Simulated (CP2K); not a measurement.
# PBE/DZVP-MOLOPT-SR-GTH (core potential) run of C2H7NSi (SMILES C=C[SiH2]N)

Aim: the energy change on altering one bond length of C2H7NSi at PBE/DZVP-MOLOPT-SR-GTH (core potential), from 2 runs. 

Program for the calculation: CP2K 2026.2.

1 further run of the same task is left out (set aside as unsound or not needed).

### 1 The system as given

C2H7NSi: 11 atoms, total charge 0, spin state singlet. SMILES: `C=C[SiH2]N`. The coordinates come from a PBE0-D4/def2-TZVP relaxation. This is one conformer, not always the lowest.

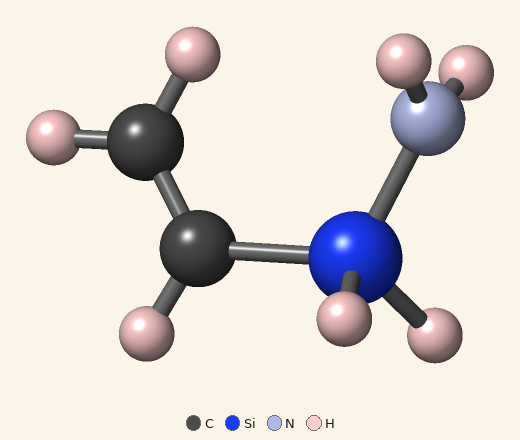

Viewed from a chosen angle; carbon dark grey, silicon blue, nitrogen light blue, hydrogen pink.

### 2 The energy at PBE/DZVP-MOLOPT-SR-GTH (core potential)

Contents of molecule.xyz:

```xyz
11

C     -0.676100     1.337000    -0.945000
C      0.089300     1.208600     0.135100
Si     0.596500    -0.444500     0.832600
N      0.002900    -1.803700    -0.028600
H     -0.967100     2.304600    -1.344700
H     -1.046800     0.465600    -1.479100
H      0.433000     2.116700     0.631600
H      0.099500    -0.536600     2.232600
H      2.083200    -0.516700     0.836000
H      0.404900    -2.086000    -0.906300
H     -0.953800    -2.102100     0.056300
```

Contents of run.inp:

```
&FORCE_EVAL
   METHOD QS
   &DFT
      BASIS_SET_FILE_NAME BASIS_MOLOPT
      POTENTIAL_FILE_NAME GTH_POTENTIALS
      CHARGE 0
      MULTIPLICITY 1
      &QS
         METHOD GPW
         EPS_DEFAULT 1.0E-10
      &END
      &MGRID
         CUTOFF 400
         REL_CUTOFF 50
         NGRIDS 4
      &END
      &POISSON
         PERIODIC NONE
         POISSON_SOLVER MULTIPOLE
      &END
      &SCF
         SCF_GUESS ATOMIC
         EPS_SCF 1.0E-06
         MAX_SCF 80
         ADDED_MOS 5
         &DIAGONALIZATION
            ALGORITHM STANDARD
         &END
         &MIXING
            METHOD PULAY_MIXING
            ALPHA 0.2
            NBUFFER 4
         &END
      &END
      &XC
         &XC_FUNCTIONAL PBE
         &END
      &END
      &PRINT
         &MOMENTS
            PERIODIC F
            REFERENCE COM
            MAX_MOMENT 1
         &END
         &MO ON
            ENERGIES T
            OCCUPATION_NUMBERS T
            NDIGITS 6
            &EACH
               QS_SCF 0
            &END
            ADD_LAST NUMERIC
         &END
         &HIRSHFELD OFF
         &END
      &END
   &END
   &SUBSYS
      &CELL
         ABC [angstrom] 10.1 11.4 10.7
         PERIODIC NONE
      &END
      &TOPOLOGY
         COORD_FILE_NAME molecule.xyz
         COORD_FILE_FORMAT XYZ
         &CENTER_COORDINATES
         &END
      &END
      &KIND C
         BASIS_SET DZVP-MOLOPT-SR-GTH-q4
         POTENTIAL GTH-PBE-q4
      &END
      &KIND Si
         BASIS_SET DZVP-MOLOPT-SR-GTH-q4
         POTENTIAL GTH-PBE-q4
      &END
      &KIND N
         BASIS_SET DZVP-MOLOPT-SR-GTH-q5
         POTENTIAL GTH-PBE-q5
      &END
      &KIND H
         BASIS_SET DZVP-MOLOPT-SR-GTH-q1
         POTENTIAL GTH-PBE-q1
      &END
   &END
&END

&GLOBAL
   PROJECT run
   RUN_TYPE ENERGY
   PRINT_LEVEL MEDIUM
&END
```

Command:

```sh
$ OMP_NUM_THREADS=1 cp2k.psmp -i run.inp > run.out 2>&1
```

Standard output:

```text
CP2K| version string:                                       CP2K version 2026.2
[...]
 GLOBAL| Method name                                                        CP2K
[...]
 GLOBAL| Run type                                                         ENERGY
[...]
 DFT| Spin restricted Kohn-Sham (RKS) calculation                            RKS
 DFT| Multiplicity                                                             1
[...]
 DFT| Charge                                                                   0
[...]
 FUNCTIONAL| PBE:
 QS| Method:                                                                 GPW
[...]
 QS| Density cutoff [a.u.]:                                                200.0
[...]
 QS| Relative density cutoff [a.u.]:                                        25.0
[...]
                             - Atoms:                                         11
[...]
                             - Spherical basis functions:                     87
[...]
 Number of electrons:                                                         24
[...]
     1 NoMix/Diag. 0.20E+00    1.8     1.19300618       -28.2946545741 -2.83E+01
[...]
    24 Pulay/Diag. 0.20E+00    2.1     0.00000083       -29.3886117574 -1.91E-06
  *** SCF run converged in    24 steps ***
[...]
  Overlap energy of the core charge distribution:               0.00000220587480
  Self energy of the core charge distribution:                -71.65194483350258
  Core Hamiltonian energy:                                     21.48833399078709
  Hartree energy:                                              30.52357997869519
  Exchange-correlation energy:                                 -9.74858309924434
  Total energy:                                               -29.38861175738984
[...]
                     Mulliken Population Analysis
 #  Atom  Element  Kind  Atomic population                           Net charge
       1     C        1          4.114288                             -0.114288
       2     C        1          4.148035                             -0.148035
       3     Si       2          3.944067                              0.055933
       4     N        3          5.288164                             -0.288164
       5     H        4          0.942923                              0.057077
       6     H        4          0.945413                              0.054587
       7     H        4          0.937259                              0.062741
       8     H        4          0.947057                              0.052943
       9     H        4          0.946919                              0.053081
      10     H        4          0.892912                              0.107088
      11     H        4          0.892964                              0.107036
 # Total charge                             24.000000                 -0.000000
[...]
  Dipole moment [Debye]
    X= -0.7388172E+00 Y= -0.3121926E-01 Z= -0.1049668E+01  Total=      1.2839893
 ENERGY| Total FORCE_EVAL ( QS ) energy [hartree]            -29.388611757389842
[...]
```

Run time: 53 s. Hardware: 1 thread of Arm Neoverse V1, shared host; peak memory 1.3 GiB.

### 3 The distorted shape

Contents of molecule.xyz:

```xyz
11

C     -0.389062     1.426529    -0.970473
C      0.376338     1.298129     0.109627
Si     0.883538    -0.354971     0.807127
N      0.289938    -1.714171    -0.054073
H     -0.680062     2.394129    -1.370173
H     -0.759762     0.555129    -1.504573
H      0.720038     2.206229     0.606127
H      0.386538    -0.447071     2.207127
H      2.370238    -0.427171     0.810527
H      0.691938    -1.996471    -0.931773
H     -0.953800    -2.102100     0.056300
```

Contents of gas.inp:

```
&global
  project gas
  run_type ENERGY
  print_level MEDIUM
&end global

&force_eval
  method Quickstep
  &dft
    basis_set_file_name BASIS_MOLOPT
    potential_file_name GTH_POTENTIALS
    # Quickstep
    &qs
      method GPW
      eps_default 1.0E-10
    &end qs
    &mgrid
      cutoff 400
      rel_cutoff 50
      ngrids 4
    &end mgrid
    # cluster boundary conditions
    &poisson
      periodic NONE
      poisson_solver MULTIPOLE
    &end poisson
    # SCF settings
    &scf
      scf_guess ATOMIC
      eps_scf 1.0E-06
      max_scf 80
      added_mos 5
      &diagonalization
        algorithm STANDARD
      &end diagonalization
      &mixing
        method BROYDEN_MIXING
        alpha 0.3
        nbuffer 8
      &end mixing
    &end scf
    &xc
      &xc_functional PBE
      &end xc_functional
    &end xc
    # extra output
    &print
      &moments
        periodic F
        reference COM
        max_moment 1
      &end moments
      &mo ON
        energies T
        occupation_numbers T
        ndigits 6
        &each
          qs_scf 0
        &end each
        add_last NUMERIC
      &end mo
      &hirshfeld OFF
      &end hirshfeld
    &end print
  &end dft
  &subsys
    &cell
      abc 10.3 11.5 10.7
      periodic NONE
    &end cell
    &topology
      coord_file_name molecule.xyz
      coord_file_format XYZ
      &center_coordinates
      &end center_coordinates
    &end topology
    &kind C
      basis_set DZVP-MOLOPT-SR-GTH-q4
      potential GTH-PBE-q4
    &end kind
    &kind Si
      basis_set DZVP-MOLOPT-SR-GTH-q4
      potential GTH-PBE-q4
    &end kind
    &kind N
      basis_set DZVP-MOLOPT-SR-GTH-q5
      potential GTH-PBE-q5
    &end kind
    &kind H
      basis_set DZVP-MOLOPT-SR-GTH-q1
      potential GTH-PBE-q1
    &end kind
  &end subsys
&end force_eval
```

Command:

```sh
$ OMP_NUM_THREADS=1 cp2k.psmp gas.inp > gas.out
```

Standard output:

```text
CP2K| version string:                                       CP2K version 2026.2
[...]
 GLOBAL| Method name                                                        CP2K
[...]
 GLOBAL| Run type                                                         ENERGY
[...]
 DFT| Spin restricted Kohn-Sham (RKS) calculation                            RKS
 DFT| Multiplicity                                                             1
[...]
 DFT| Charge                                                                   0
[...]
 FUNCTIONAL| PBE:
 QS| Method:                                                                 GPW
[...]
 QS| Density cutoff [a.u.]:                                                200.0
[...]
 QS| Relative density cutoff [a.u.]:                                        25.0
[...]
                             - Atoms:                                         11
[...]
                             - Spherical basis functions:                     87
[...]
 Number of electrons:                                                         24
[...]
     1 NoMix/Diag. 0.30E+00    1.8     1.19166292       -28.2194377373 -2.82E+01
[...]
    19 Broy./Diag. 0.30E+00    2.3     0.00000097       -29.3483943535  7.87E-06
  *** SCF run converged in    19 steps ***
[...]
  Overlap energy of the core charge distribution:               0.00000209030881
  Self energy of the core charge distribution:                -71.65194483350258
  Core Hamiltonian energy:                                     21.20783850552489
  Hartree energy:                                              30.74849036890185
  Exchange-correlation energy:                                 -9.65278048476597
  Total energy:                                               -29.34839435353300
[...]
                     Mulliken Population Analysis
 #  Atom  Element  Kind  Atomic population                           Net charge
       1     C        1          4.114914                             -0.114914
       2     C        1          4.148931                             -0.148931
       3     Si       2          3.921294                              0.078706
       4     N        3          5.441376                             -0.441376
       5     H        4          0.943300                              0.056700
       6     H        4          0.945438                              0.054562
       7     H        4          0.937691                              0.062309
       8     H        4          0.947086                              0.052914
       9     H        4          0.946759                              0.053241
      10     H        4          0.883754                              0.116246
      11     H        4          0.769457                              0.230543
 # Total charge                             24.000000                 -0.000000
[...]
  Dipole moment [Debye]
    X= -0.9453726E+00 Y= -0.1312519E+00 Z= -0.1007850E+01  Total=      1.3880628
 ENERGY| Total FORCE_EVAL ( QS ) energy [hartree]            -29.348394353532996
[...]
```

It took 44 s on 1 thread of Arm Neoverse V1, shared host; peak memory 1.7 GiB.

### 4 Outcome

Level: PBE/DZVP-MOLOPT-SR-GTH (core potential).

| quantity | value |
| --- | --- |
| first shape: total energy | -29.38861 Eh |
| first shape: dipole moment | 1.28 D |
| first shape: HOMO energy | -5.93 eV |
| first shape: LUMO energy | -1.04 eV |
| first shape: HOMO–LUMO gap | 4.89 eV |
| distorted shape: total energy | -29.34839 Eh |
| distorted shape: dipole moment | 1.39 D |
| distorted shape: HOMO energy | -5.79 eV |
| distorted shape: LUMO energy | -1.01 eV |
| distorted shape: HOMO–LUMO gap | 4.78 eV |
| energy change with the N4–H11 bond stretched from 1.006 to 1.307 Å | 1.094 eV |

**Reading.** With the N4–H11 bond stretched from 1.006 to 1.307 Å the energy rises by 1.09 eV (25 kcal/mol). The first shape isn't relaxed at this level, so the change isn't measured from a minimum.
